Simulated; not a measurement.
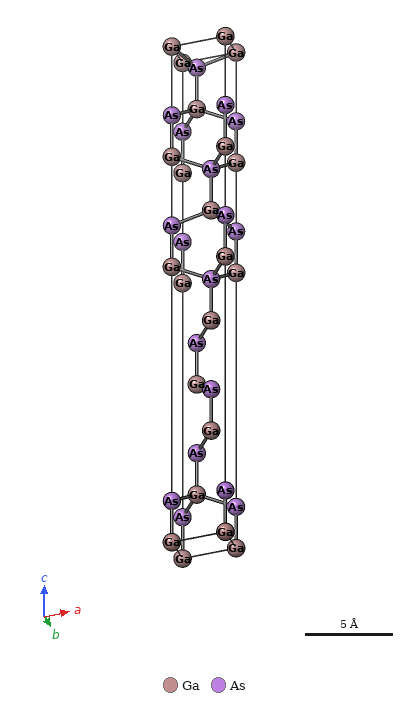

The starting structure (ball-and-stick view of the cell of the calculation, seen at an oblique angle).

**Geometry relaxation of GaAs**

System: GaAs (18 atoms in the cell).
Method: DFT PBEsol, scalar-relativistic, plane waves, PAW.

The structure was built on a prototype by a generator; it need not be a known phase. The run did not end well. It belongs to a series of runs on one base structure; here: stacking ABCBCACAB.

The program's output:
```
Engine: dft, x86_64-unknown-linux-gnu
Pseudopotentials: kind: paw
Pseudopotential: Ga, paw, valence charge 13, recommended cutoff 420 eV (normal), Ga.paw
Pseudopotential: As, paw, valence charge 15, recommended cutoff 420 eV (normal), As.paw
Functional definition: PBEsol
  exchange = pbesol_x
  correlation = pbesol_c
Crystal: 18 atoms, lattice volume = 407.549 Å³
Basis set: ecut = 420 eV, 8043 PW (Γ), exchange–correlation on 54×54×400 points (8 copies of the dense FFT grid, shifted against one another)
Bands: 152, of which v1, the nominal top of the filled ones, is band 126 counted from 1 (125 counted from 0)
Symmetry: 18 space group operations
Space group: R3m (ITA 160), of the structure as read, at distance tolerance 7.4e-5 Å
k-points: 38 of 288 (time reversal used)
Non-local potential: Ga, projectors of the file, l = 0: 2, l = 1: 2, l = 2: 3, l = 3: 1
Non-local potential: As, projectors of the file, l = 0: 2, l = 1: 2, l = 2: 3, l = 3: 1
PAW form: soft (Blöchl's): semilocal exchange-correlation on the pseudo side does not see the compensation charge
PAW frozen core: Ga, regenerated for the run's functional, and the local potential with it (the file was generated under x = pbe(κ = 0.804, μ = 0.2195149727645171), c = pbe(β = 0.06672455060314922))
PAW frozen core: As, regenerated for the run's functional, and the local potential with it (the file was generated under x = pbe(κ = 0.804, μ = 0.2195149727645171), c = pbe(β = 0.06672455060314922))
PAW one-centre angular grid: Ga, 590 points (default); XC on 64 Gauss nodes
PAW one-centre angular grid: As, 590 points (default); XC on 64 Gauss nodes
Initial density: superposition of atomic densities (neutral atoms: chi_scale 0, normalization atom), corrected by the library's trained network
Initial wavefunctions: pseudopotential atomic-orbital guess
Functional: x = pbesol(κ = 0.804, μ = 0.12345679012345678), c = pbesol(β = 0.046)
SCF iter   1: F=—  HF=-77011.641608 eV  |F-HF|=—  |Δ(HF+E_count)|=         —  Δρ=3.25e-3  dr2=6.94e-2  ethr=1.77e-3  ⟨swp⟩=6.0  Hψ=19381  notcnv=0  defer=34
preconditioner: auto → Resta (q_TF=auto, 2.518 Å⁻¹)  ε∞=3.6  [insulator: Δε(μ)=0.420 eV  Ē_g=14.473 eV  σ=0.020 eV  W_gap=1.00  n_scr=124 (ndim 8)  ℏωp=23.4 eV  f_vac=0.085  D(μ)=0.00/eV (n_scr^D=0)  ε∞_Penn≈3.6]
```

This output came from the following input.

Input:
```yaml
crystal:
  lattice:
    - [3.9882502351, 0.0, 0.0]
    - [-1.9941251176, 3.4539260203, 0.0]
    - [0.0, 0.0, 29.5858900137]
  atoms:
    - { symbol: Ga, position: [0.0, 0.0, 0.0] }
    - { symbol: As, position: [0.0, 0.0, 0.0833333333] }
    - { symbol: Ga, position: [0.3333333333, 0.6666666667, 0.1111111111] }
    - { symbol: As, position: [0.3333333333, 0.6666666667, 0.1944444444] }
    - { symbol: Ga, position: [0.6666666667, 0.3333333333, 0.2222222222] }
    - { symbol: As, position: [0.6666666667, 0.3333333333, 0.3055555556] }
    - { symbol: Ga, position: [0.3333333333, 0.6666666667, 0.3333333333] }
    - { symbol: As, position: [0.3333333333, 0.6666666667, 0.4166666667] }
    - { symbol: Ga, position: [0.6666666667, 0.3333333333, 0.4444444444] }
    - { symbol: As, position: [0.6666666667, 0.3333333333, 0.5277777778] }
    - { symbol: Ga, position: [0.0, 0.0, 0.5555555556] }
    - { symbol: As, position: [0.0, 0.0, 0.6388888889] }
    - { symbol: Ga, position: [0.6666666667, 0.3333333333, 0.6666666667] }
    - { symbol: As, position: [0.6666666667, 0.3333333333, 0.75] }
    - { symbol: Ga, position: [0.0, 0.0, 0.7777777778] }
    - { symbol: As, position: [0.0, 0.0, 0.8611111111] }
    - { symbol: Ga, position: [0.3333333333, 0.6666666667, 0.8888888889] }
    - { symbol: As, position: [0.3333333333, 0.6666666667, 0.9722222222] }
basis:
  ecutwfc: 420
kpoints:
  mp_grid: { grid: [12, 12, 2] }
hamiltonian:
  xc: pbesol
scf:
  occupations: { method: gaussian, width: 0.02 }
output:
  forces: true
  stress: true
  eigenvalues: true
  populations: true
relax:
  adjacent_minimum: "off"
  f_tol: 0.01
  max_steps: 45
  cell: { stress_tol: 0.05 }
```

Launched with:
```bash
dft run input.yaml --threads 1 --pin off --max-ram 2560MiB --backend cpu --events-out ev --progress --plain --runs-dir out
```

What the run reported:

- outcome: stopped at the time limit
- space group (tolerance 0.01 Å): R3m (160)
- hardware: 1 thread of Intel Xeon @ 2.50GHz (Skylake/Cascade Lake), 189 GiB of memory available, shared host
- wall time: 2 min
- peak memory: 1.7 GiB

What went wrong:

The run was cut off by its time limit, so the output is incomplete.
